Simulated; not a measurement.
# Optical response of Ba2BiSb2

What colour and refractive index does Ba2BiSb2 have at this level of theory?

Method: DFT, PBE, plane-wave PAW, default files, scalar-relativistic, independent-particle optical response without local fields.

### 1. The structure

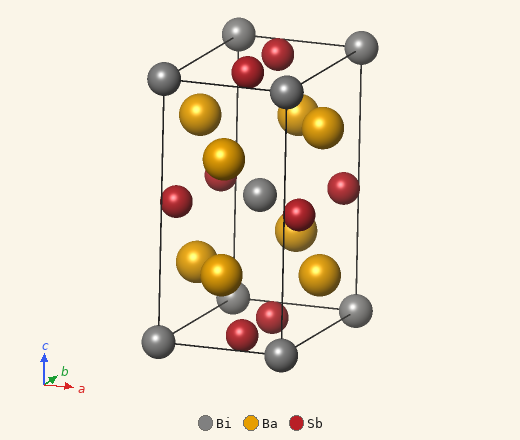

The starting structure, seen from a free direction (bismuth grey, barium orange, antimony red). This picture shows the conventional cell, with its axes. Some periodic images of atoms are drawn too.

### 2. Ground state and bands

First the ground state: is it a metal or has it a gap?

This step: DFT, PBE, plane-wave PAW, default files, scalar-relativistic, ground state.

File input.yaml:

```yaml
crystal:
  lattice:
    - [-2.4013, 3.8439, 4.95]
    - [2.4013, -3.8439, 4.95]
    - [2.4013, 3.8439, -4.95]
  atoms:
    - { symbol: Bi, position: [0.0, 0.0, 0.0] }
    - { symbol: Ba, position: [0.27979, 0.77979, 0.5] }
    - { symbol: Ba, position: [0.72021, 0.22021, 0.5] }
    - { symbol: Sb, position: [0.2984, 0.5, 0.7984] }
    - { symbol: Sb, position: [0.7016, 0.5, 0.2016] }
kpoints:
  mp_grid: { grid: [6, 6, 6] }
  band_path:
    path:
      - [[0.0, 0.0, 0.0], [-0.3088332, 0.3088332, 0.3088332], [-0.20958891, 0.20958891, 0.40807749], [0.0, 0.0, 0.5], [0.25, 0.25, 0.25], [0.0, 0.5, 0.0], [0.3088332, 0.6911668, -0.3088332], [0.5, 0.5, -0.5], [0.0, 0.0, 0.0], [0.40075571, -0.40075571, 0.40075571], [0.5, 0.0, 0.0], [0.25, 0.25, 0.25]]
      - [[0.20958891, -0.20958891, 0.59192251], [0.40075571, -0.40075571, 0.40075571]]
      - [[0.59924429, 0.40075571, -0.40075571], [0.5, 0.5, -0.5]]
    npoints: 4
scf:
  occupations: { method: fermi_dirac, width: 0.05 }
  n_extra_bands: 9
hamiltonian:
  xc: pbe
  pseudopotentials: { kind: paw }
output:
  forces: true
  stress: true
  populations: true
  write_bands: true
  write_density: true
  write_potential: true
  elf: true
  volumetric_format: npy
```

Started as:

```
dft run input.yaml --threads 4 --pin off --max-ram 8192MiB --backend cpu --events-out ev --progress --plain --runs-dir out
```

Numbers of over 12 decimals in the logs are rounded to 6 here.

What it wrote:

```text
scf.n_extra_bands = 9 over 33 filled bands (N_el = 65.0): the run solves 42 bands
Engine: dft, aarch64-unknown-linux-gnu
Pseudopotentials: kind: paw
Pseudopotential: Bi, paw, valence charge 15, recommended cutoff 420 eV (normal), Bi.paw
Pseudopotential: Ba, paw, valence charge 10, recommended cutoff 420 eV (normal), Ba.paw
Pseudopotential: Sb, paw, valence charge 15, recommended cutoff 420 eV (normal), Sb.paw
Functional definition: PBE
  parameter kappa = 0.804
  parameter beta = 0.066725
  exchange = pbe_x(kappa = kappa, mu = beta*pi^2/3)
  correlation = pbe_c(beta = beta)
Crystal: 5 atoms, lattice volume = 182.761 Å³
Basis set: ecut = 420 eV, 3545 PW (Γ), exchange–correlation on 90×90×90 points (8 copies of the dense FFT grid, shifted against one another)
Bands: 42, of which v1, the nominal top of the filled ones, is band 33 counted from 1 (32 counted from 0)
Symmetry: 8 space group operations
Space group: Immm (ITA 71), of the structure as read, at distance tolerance 5.7e-5 Å
k-points: 46 of 216
Non-local potential: Bi, projectors of the file, l = 0: 2, l = 1: 2, l = 2: 2, l = 3: 2
Non-local potential: Ba, projectors of the file, l = 0: 3, l = 1: 2, l = 2: 2, l = 3: 2
Non-local potential: Sb, projectors of the file, l = 0: 2, l = 1: 2, l = 2: 2, l = 3: 2
PAW form: soft (Blöchl's): semilocal exchange-correlation on the pseudo side does not see the compensation charge
PAW one-centre angular grid: Bi, 590 points (default); XC on 64 Gauss nodes
PAW one-centre angular grid: Ba, 194 points (default); XC on 64 Gauss nodes
PAW one-centre angular grid: Sb, 590 points (default); XC on 64 Gauss nodes
Initial density: superposition of atomic densities (neutral atoms: chi_scale 0, normalization atom), corrected by the library's trained network
Initial wavefunctions: pseudopotential atomic-orbital guess
Functional: x = pbe(κ = 0.804, μ = 0.219515), c = pbe(β = 0.066725)
SCF iter   1: F=—  HF=-37268.878035 eV  |F-HF|=—  |Δ(HF+E_count)|=         —  Δρ=1.60e-3  dr2=5.91e-3  ethr=1.77e-3  ⟨swp⟩=9.7  Hψ=10026  notcnv=0  defer=13
preconditioner: auto → Kerker (q_TF=auto, 2.296 Å⁻¹)  [metal: Δε(μ)=0.064 eV  Ē_g=10.424 eV  σ=0.050 eV  W_gap=0.29  n_scr=40 (ndim 8)  ℏωp=15.3 eV  f_vac=0.000  D(μ)=2.20/eV (n_scr^D=10)]
SCF iter   2: F=—  HF=-37268.877533 eV  |F-HF|=—  |Δ(HF+E_count)|=   5.02e-4  Δρ=1.08e-3  dr2=3.01e-3  ethr=9.09e-6  ⟨swp⟩=2.0  Hψ=3696  notcnv=0  defer=35
SCF iter   3: F=—  HF=-37268.877749 eV  |F-HF|=—  |Δ(HF+E_count)|=   2.16e-4  Δρ=4.38e-4  dr2=5.34e-4  ethr=4.64e-6  ⟨swp⟩=2.0  Hψ=3346  notcnv=0  defer=35
SCF iter   4: F=—  HF=-37268.877740 eV  |F-HF|=—  |Δ(HF+E_count)|=   9.58e-6  Δρ=1.95e-4  dr2=8.80e-5  ethr=8.22e-7  ⟨swp⟩=2.0  Hψ=2211  notcnv=0  defer=35
SCF iter   5: F=—  HF=-37268.877687 eV  |F-HF|=—  |Δ(HF+E_count)|=   5.25e-5  Δρ=4.94e-5  dr2=9.94e-6  ethr=1.35e-7  ⟨swp⟩=2.2  Hψ=3010  notcnv=0  defer=35
SCF iter   6: F=—  HF=-37268.877688 eV  |F-HF|=—  |Δ(HF+E_count)|=   7.53e-7  Δρ=1.82e-5  dr2=9.31e-7  ethr=1.53e-8  ⟨swp⟩=2.3  Hψ=3150  notcnv=0  defer=35
SCF iter   7: F=—  HF=-37268.877688 eV  |F-HF|=—  |Δ(HF+E_count)|=   3.95e-8  Δρ=5.47e-6  dr2=1.20e-7  ethr=1.43e-9  ⟨swp⟩=2.0  Hψ=3316  notcnv=0  defer=35
SCF iter   8: F=-37268.877688 eV  HF=-37268.877688 eV  |F-HF|=4.15e-10  |Δ(HF+E_count)|=   1.24e-8  Δρ=1.57e-6  dr2=8.75e-9  ethr=1.54e-10  ⟨swp⟩=14.8  Hψ=15255  notcnv=0
SCF 1 converged in 8 iterations: F = -37268.877688 eV  dr2 = 8.75e-9
  greatest PAW one-centre occupation: 0.996 electrons in one spin orbital (limit 2), on the Sb atom at site 4 (counted from 0), in its partial waves of l = 2
NSCF: frozen V_eff on 55 k-points
SCF converged after 8 iterations
Free energy (F): -37268.877688 eV
Harris-Foulkes:  -37268.877688 eV  (|F-HF|=4.15e-10)
Internal energy: -37268.859372 eV  (E = F + TS)
E sigma→0 (E₀):  -37268.868530 eV
Entropy (-TS):   -0.018315 eV (-3.663 meV/atom)
Fermi energy:    9.163936 eV
--- Per-component energies (eV) ---
  E_band       = -544.895216
  E_kinetic    = 1055.598919
  E_local      = -5805.604866  (includes V_loc(G=0)·N_el)
  E_nonlocal   = 1398.214945
  E_hartree    = 2383.009683
  E_xc         = -765.718519
  E_vxc        = -610.057445  (∫ρ·V_xc dr)
  E_paw        = -30266.895083  (= ΣΔE_a)
  E_vpaw       = -1349.065897  (= ΣTr[D̂ρ^β])
  E_aug_tail   = -0.000440  (compensation charges beyond the density's cutoff)
  E_ewald      = -5267.464011
  E_smearing   = -0.018315  (= −TS)
  E_closure    = 0.000000  (closes the sum)
  Σ components = -37268.877688   (vs F -37268.877688, Δ=0.00e0)
--- Forces (eV/Å), atoms counted from 1 ---
  atom   1  Bi     0.00000000     0.00000000     0.00000000
  atom   2  Ba     0.00000000     0.00000000     0.02837479
  atom   3  Ba     0.00000000     0.00000000    -0.02837479
  atom   4  Sb     0.00000000    -0.02933792     0.00000000
  atom   5  Sb     0.00000000     0.02933792     0.00000000
  max |Σ_I F_I| component: 6.94e-18 eV/Å
--- Stress (GPa, compression-positive) ---
        0.823413       0.000000       0.000000
        0.000000       0.268611       0.000000
        0.000000       0.000000       1.739473
  P = ⅓ Tr σ = 0.9438 GPa (9.438 kbar)
--- Band table (eV; the first three rows and the last of 46) ---
  k-point 0: bands = [... 29 lower, 7.6579, 8.4138, 8.4151, 8.5119, 9.5280, 10.3060, 11.6372, 11.6530, ... 5 higher]
  k-point 1: bands = [... 29 lower, 7.6003, 7.8266, 8.3877, 9.0763, 9.9972, 10.5517, 11.5639, 11.9765, ... 5 higher]
  k-point 2: bands = [... 29 lower, 7.5604, 7.8930, 8.1382, 8.2431, 10.7006, 10.9859, 11.9762, 12.0979, ... 5 higher]
  k-point 45: bands = [... 29 lower, 7.9861, 8.7412, 9.0055, 9.1503, 9.4388, 10.2537, 10.3938, 11.2365, ... 5 higher]
--- Löwdin populations: 5 sites ---
  site symbol       q [e]
     0     Bi     15.5612
     1     Ba      8.4031
     2     Ba      8.4031
     3     Sb     15.9070
     4     Sb     15.9070
  spilling = 0.012596 (of n_electrons = 65.000000)
```

It took 12 s on 4 threads of Arm Neoverse V1, shared host; peak memory 0.74 GiB; 46 s of CPU time.

Read-outs, printed or worked out from the files:

* free energy: -37268.8777 eV
* Fermi energy: 9.164 eV
* electrons: 65
* symmetry operations: 8
* pressure: 0.9438 GPa
* volume: 182.8 Å³
* gap on the path: 0 eV

There are states at the Fermi level within the smearing, so the occupations stay smeared and the carriers get a Drude term. The cell is left with a pressure of 0.9 GPa and forces up to 0.03 eV/Å, as it stands unrelaxed at this level.

Electronic bands along the path, in eV, zero at the Fermi level; # counts the bands kept:

```
     point     #6     #7     #8     #9    #10   #11   #12   #13
         Γ  -1.78  -1.51  -0.75  -0.75  -0.65  0.36  1.14  2.47
         X  -2.28  -1.60  -1.24  -1.13   1.05  1.63  2.04  2.17
         L  -2.20  -1.41  -1.41  -1.01   0.09  1.43  1.99  2.43
         T  -2.15  -1.65  -1.47  -1.34  -0.76  0.89  2.39  2.51
         W  -2.10  -1.69  -1.34  -1.16  -0.71  0.60  1.20  3.25
         R  -2.16  -1.49  -1.38  -1.24   1.16  1.66  2.22  2.55
        X1  -2.28  -1.60  -1.24  -1.13   1.05  1.63  2.04  2.17
         Z  -2.12  -1.18  -0.42  -0.16  -0.01  0.28  1.09  1.23
         Γ  -1.78  -1.51  -0.75  -0.75  -0.65  0.36  1.14  2.47
         Y  -2.08  -1.26  -0.87  -0.43   0.32  0.82  1.13  1.48
         S  -2.16  -2.07  -1.38  -0.15   0.32  0.91  1.53  1.82
         W  -2.10  -1.69  -1.34  -1.16  -0.71  0.60  1.20  3.25
jump to L1  -2.20  -1.41  -1.41  -1.01   0.09  1.43  1.99  2.43
         Y  -2.08  -1.26  -0.87  -0.43   0.32  0.82  1.13  1.48
jump to Y1  -2.08  -1.26  -0.87  -0.43   0.32  0.82  1.13  1.48
         Z  -2.12  -1.18  -0.42  -0.16  -0.01  0.28  1.09  1.23
```

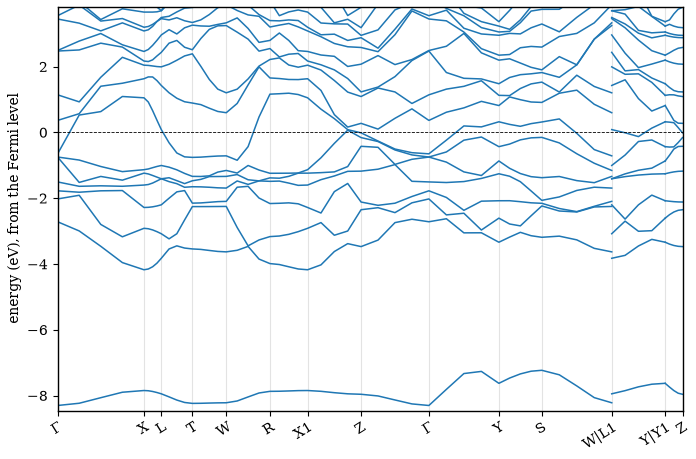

Electronic bands along the path.

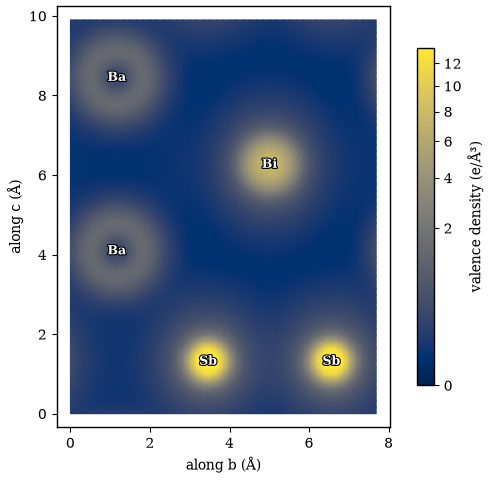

Valence density in the bc plane of the conventional cell at fractional x = 0.000, with atoms of Bi and Ba and Sb within 0.2 Å of it. It is the smooth field of the valence electrons, not physical close to the nuclei. The map starts off the cell's origin, so that atoms lie inside it. The colour scale is stretched toward low values.

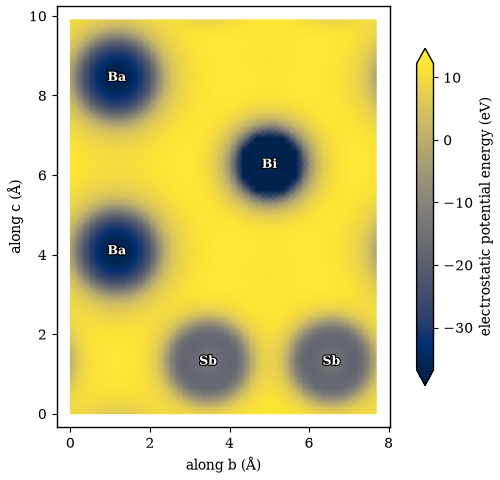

Electrostatic potential energy in the bc plane of the conventional cell at fractional x = 0.000, with atoms of Bi and Ba and Sb within 0.2 Å of it. With pseudopotentials it is smooth inside the atoms' cores, unlike the true potential. The map starts off the cell's origin, so that atoms lie inside it.

(Part 1 of 2 ends here.)

[Logs are printed without paths, hosts, clocks, repeated set-up lines and the standing remarks that a program may print on its own settings, such as how far it seeks lower states.]

[Hosts, paths, dates, database ids (printed as entryN), source tags and the programs' standing remarks are cut or masked in the printed files.]
